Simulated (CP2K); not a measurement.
**PM3 run of C3H3Cl (SMILES ClC1C=C1)**

What is the energy difference between two shapes of C3H3Cl at PM3? 

The calculation is run with CP2K 2026.2.

**1. The structure to begin with**

The species is C3H3Cl (7 atoms), meant as a singlet with charge 0. SMILES: `ClC1C=C1`. Geometry: relaxed at GFN2-xTB.

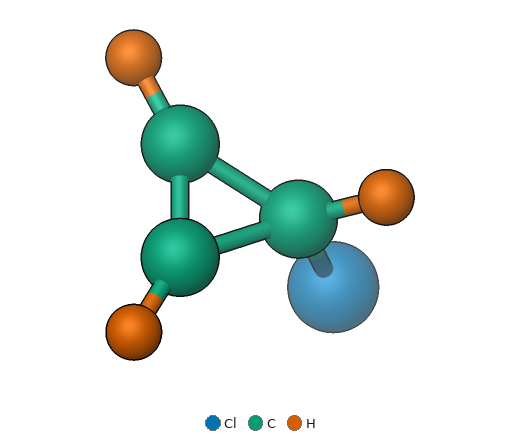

The structure, seen from a chosen angle (chlorine blue, carbon teal, hydrogen orange).

**2. Energy and gradient at PM3**

File molecule.pdb:

```
HETATM    1 Cl   MOL A   1      -2.034  -0.495  -0.516  1.00  0.00          CL
HETATM    2 C    MOL A   1      -0.350   0.105  -0.575  1.00  0.00           C
HETATM    3 C    MOL A   1       0.290   0.569   0.679  1.00  0.00           C
HETATM    4 C    MOL A   1       0.687  -0.589   0.225  1.00  0.00           C
HETATM    5 H    MOL A   1      -0.162   0.550  -1.542  1.00  0.00           H
HETATM    6 H    MOL A   1       0.303   1.333   1.416  1.00  0.00           H
HETATM    7 H    MOL A   1       1.266  -1.474   0.312  1.00  0.00           H
END
```

File job.inp:

```
&GLOBAL
  PROJECT_NAME job
  RUN_TYPE ENERGY_FORCE
  PRINT_LEVEL MEDIUM
&END

&FORCE_EVAL
  METHOD QUICKSTEP
  &DFT
    CHARGE 0
    MULTIPLICITY 1
    &QS
      METHOD PM3
      EPS_DEFAULT 1.0E-10
      &SE
        &COULOMB
          CUTOFF [angstrom] 50
          RC_RANGE [angstrom] 0
        &END
        &EXCHANGE
          CUTOFF [angstrom] 50
          RC_RANGE [angstrom] 0
        &END
      &END
    &END
    &POISSON
      PERIODIC NONE
      POISSON_SOLVER ANALYTIC
    &END
    ! self-consistent field
    &SCF
      SCF_GUESS ATOMIC
      EPS_SCF 1.0E-06
      MAX_SCF 100
      ADDED_MOS 2
      &DIAGONALIZATION
        ALGORITHM STANDARD
      &END
      &MIXING
        METHOD DIRECT_P_MIXING
        ALPHA 0.4
      &END
    &END
    ! extra output
    &PRINT
      &MOMENTS
        PERIODIC F
        REFERENCE COM
        MAX_MOMENT 1
      &END
      &MO ON
        ENERGIES T
        OCCUPATION_NUMBERS T
        NDIGITS 6
        &EACH
          QS_SCF 0
        &END
        ADD_LAST NUMERIC
      &END
      &HIRSHFELD OFF
      &END
    &END
  &END
  ! atoms, cell and kinds
  &SUBSYS
    &CELL
      ABC [angstrom] 19.3 18.8 19
      PERIODIC NONE
    &END
    &TOPOLOGY
      COORD_FILE_NAME molecule.pdb
      COORD_FILE_FORMAT PDB
      CONN_FILE_FORMAT OFF
      &CENTER_COORDINATES
      &END
    &END
  &END
  ! extra output
  &PRINT
    &FORCES ON
    &END
  &END
&END
```

Command:

```
OMP_NUM_THREADS=1 cp2k.psmp -i job.inp -o job.out
```

Log:

```text
CP2K| version string:                                       CP2K version 2026.2
[...]
 GLOBAL| Method name                                                        CP2K
[...]
 GLOBAL| Run type                                                   ENERGY_FORCE
[...]
                             - Atoms:                                          7
[...]
                             - Spherical basis functions:                     19
[...]
 Number of electrons:                                                         22
[...]
     1 P_Mix/Diag. 0.40E+00    0.0     0.66872274       -21.0283860675 -2.10E+01
[...]
    17 DIIS/Diag.  0.14E-06    0.0     0.00000050       -26.3008203769 -2.42E-11
  *** SCF run converged in    17 steps ***
  Core-core repulsion energy [eV]:                           1207.09963155386276
  Core Hamiltonian energy [eV]:                             -1079.28348493419412
  Two-electron integral energy [eV]:                        -1686.99573127685062
  Electronic energy [eV]:                                   -1922.78135057261966
  Total energy [eV]:                                         -715.68171901875678
  Atomic reference energy [eV]:                               718.37132998153015
  Heat of formation [kcal/mol]:                                62.02390717037695
[...]
 SE_DIPOLE| Moment [Debye]         -1.77863682      -0.42644154      -0.46749217
 SE_DIPOLE| Derivative [a.u.]       0.00000000       0.00000000       0.00000000
 ENERGY| Total FORCE_EVAL ( QS ) energy [hartree]            -26.300820376922047
 FORCES| Atomic forces [hartree/bohr]
 FORCES|   Atom     x               y               z               |f|
 FORCES|      1  1.08271174E-02  2.92146224E-03  1.93352204E-03   1.13798031E-02
 FORCES|      2 -3.31227515E-03 -7.19178496E-03  1.61077393E-02   1.79485989E-02
 FORCES|      3 -1.07893517E-02  6.31141275E-03 -2.60276853E-03   1.27678677E-02
 FORCES|      4 -5.99356440E-03 -7.59184822E-03 -8.51867626E-03   1.28890193E-02
 FORCES|      5  2.28058095E-03  5.51280339E-03 -1.22287789E-02   1.36064354E-02
 FORCES|      6  7.74833468E-04  7.82039453E-03  5.56837888E-03   9.63149941E-03
 FORCES|      7  6.21265944E-03 -7.78243974E-03 -2.59416523E-04   9.96146588E-03
 FORCES| Sum     2.49800181E-16  3.33066907E-16  4.99600361E-16
 FORCES| Total atomic force                                       6.50333926E-16
[...]
```

Run time: 0.2 s. Hardware: 1 thread of Arm Neoverse V2, shared host.

**3. The distorted shape, same level**

File molecule.pdb:

```
HETATM    1 Cl   MOL A   1      -2.028  -0.499  -0.519  1.00  0.00          CL
HETATM    2 C    MOL A   1      -0.405   0.103  -0.581  1.00  0.00           C
HETATM    3 C    MOL A   1       0.275   0.538   0.685  1.00  0.00           C
HETATM    4 C    MOL A   1       0.674  -0.571   0.237  1.00  0.00           C
HETATM    5 H    MOL A   1      -0.172   0.550  -1.536  1.00  0.00           H
HETATM    6 H    MOL A   1       0.304   1.357   1.416  1.00  0.00           H
HETATM    7 H    MOL A   1       1.244  -1.447   0.311  1.00  0.00           H
END
```

File molecule.inp:

```
&GLOBAL
  PROJECT_NAME molecule
  RUN_TYPE ENERGY_FORCE
  PRINT_LEVEL MEDIUM
&END GLOBAL

&FORCE_EVAL
  METHOD QS
  &DFT
    &QS
      METHOD PM3
      EPS_DEFAULT 1.0E-10
      &SE
        &COULOMB
          CUTOFF [angstrom] 50
          RC_RANGE [angstrom] 0
        &END COULOMB
        &EXCHANGE
          CUTOFF [angstrom] 50
          RC_RANGE [angstrom] 0
        &END EXCHANGE
      &END SE
    &END QS
    &POISSON
      PERIODIC NONE
      POISSON_SOLVER ANALYTIC
    &END POISSON
    &SCF
      SCF_GUESS ATOMIC
      EPS_SCF 1.0E-06
      MAX_SCF 100
      ADDED_MOS 2
      &DIAGONALIZATION
        ALGORITHM STANDARD
      &END DIAGONALIZATION
      &MIXING
        METHOD DIRECT_P_MIXING
        ALPHA 0.4
      &END MIXING
    &END SCF
    &PRINT
      &MOMENTS
        PERIODIC F
        REFERENCE COM
        MAX_MOMENT 1
      &END MOMENTS
      &MO ON
        ENERGIES T
        OCCUPATION_NUMBERS T
        NDIGITS 6
        &EACH
          QS_SCF 0
        &END EACH
        ADD_LAST NUMERIC
      &END MO
      &HIRSHFELD OFF
      &END HIRSHFELD
    &END PRINT
  &END DFT
  &SUBSYS
    &CELL
      ABC 19.3 18.8 19
      PERIODIC NONE
    &END CELL
    &TOPOLOGY
      COORD_FILE_NAME molecule.pdb
      COORD_FILE_FORMAT PDB
      CONN_FILE_FORMAT OFF
      &CENTER_COORDINATES
      &END CENTER_COORDINATES
    &END TOPOLOGY
  &END SUBSYS
  &PRINT
    &FORCES ON
    &END FORCES
  &END PRINT
&END FORCE_EVAL
```

Command:

```
OMP_NUM_THREADS=1 cp2k.psmp -i molecule.inp -o molecule.out
```

Log:

```text
CP2K| version string:                                       CP2K version 2026.2
[...]
 GLOBAL| Method name                                                        CP2K
[...]
 GLOBAL| Run type                                                   ENERGY_FORCE
[...]
                             - Atoms:                                          7
[...]
                             - Spherical basis functions:                     19
[...]
 Number of electrons:                                                         22
[...]
     1 P_Mix/Diag. 0.40E+00    0.0     0.67027539       -20.9924853099 -2.10E+01
[...]
    17 DIIS/Diag.  0.32E-06    0.0     0.00000068       -26.2949589903 -8.55E-12
  *** SCF run converged in    17 steps ***
  Core-core repulsion energy [eV]:                           1214.50241502132235
  Core Hamiltonian energy [eV]:                             -1079.15265802208978
  Two-electron integral energy [eV]:                        -1701.74395915336731
  Electronic energy [eV]:                                   -1930.02463759877332
  Total energy [eV]:                                         -715.52222257745098
  Atomic reference energy [eV]:                               718.37132998153015
  Heat of formation [kcal/mol]:                                65.70198277553953
[...]
 SE_DIPOLE| Moment [Debye]         -1.49931414      -0.39976283      -0.44889421
 SE_DIPOLE| Derivative [a.u.]       0.00000000       0.00000000       0.00000000
 ENERGY| Total FORCE_EVAL ( QS ) energy [hartree]            -26.294958990300323
 FORCES| Atomic forces [hartree/bohr]
 FORCES|   Atom     x               y               z               |f|
 FORCES|      1  7.49979683E-04 -2.67525478E-04  2.02469085E-03   2.17564070E-03
 FORCES|      2  2.06715601E-02 -9.71295357E-03  3.08634638E-02   3.83954198E-02
 FORCES|      3 -3.50853286E-02  8.92442426E-02  2.97579649E-02   1.00404440E-01
 FORCES|      4 -1.14177584E-04 -5.81755758E-02 -3.96536476E-02   7.04047045E-02
 FORCES|      5  1.79550140E-03  6.86987126E-03 -1.30699882E-02   1.48742579E-02
 FORCES|      6 -8.01410086E-04 -1.11693869E-02 -9.43380618E-03   1.46422048E-02
 FORCES|      7  1.27838751E-02 -1.67886721E-02 -4.88677490E-04   2.11074816E-02
 FORCES| Sum     9.29811783E-16  1.11022302E-16 -3.33066907E-16
 FORCES| Total atomic force                                       9.93886044E-16
[...]
```

It took 0.2 s on 1 thread of Arm Neoverse V2, shared host.

**4. What came out**

Level: PM3.

| quantity | value |
| --- | --- |
| first shape: total energy | -26.30082 Eh |
| first shape: dipole moment | 1.89 D |
| first shape: HOMO energy | -10.25 eV |
| first shape: LUMO energy | 0.41 eV |
| first shape: HOMO–LUMO gap | 10.65 eV |
| first shape: heat of formation at this unrelaxed shape | 62.0 kcal/mol |
| first shape: largest force on an atom | 0.923 eV/Å |
| distorted shape: total energy | -26.29496 Eh |
| distorted shape: dipole moment | 1.62 D |
| distorted shape: HOMO energy | -10.08 eV |
| distorted shape: LUMO energy | 0.72 eV |
| distorted shape: HOMO–LUMO gap | 10.80 eV |
| distorted shape: heat of formation at this unrelaxed shape | 65.7 kcal/mol |
| distorted shape: largest force on an atom | 5.163 eV/Å |
| energy change with the atoms displaced | 0.159 eV |

In words: With the atoms displaced the energy rises by 0.16 eV (15.4 kJ/mol). The first shape isn't relaxed at this level, so the change isn't measured from a minimum. The largest force (first shape) is 0.92 eV/Å: the shape isn't a stationary point for this species at this level.
